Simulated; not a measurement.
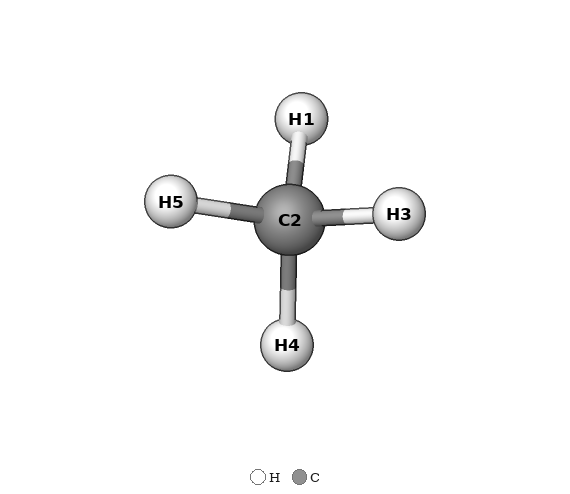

Harmonic vibrations computed with RKS PBE0-D4/def2-TZVP at a stationary point of the same level.

Question: Is this a minimum or a saddle point?

Answer: A minimum: no imaginary frequency, and the lowest mode lies at 1326 cm⁻¹.

Question: List the wavenumbers.

Answer: 9 modes: 1326, 1326, 1326, 1551, 1551, 3047, 3168, 3168, 3168 cm⁻¹.

The PBE0-D4/def2-TZVP vibrational analysis behind this (5 atoms in its input) took 2.4 s of wall time on 4 threads of Arm Neoverse V1. The host was shared, and the program was a development build.
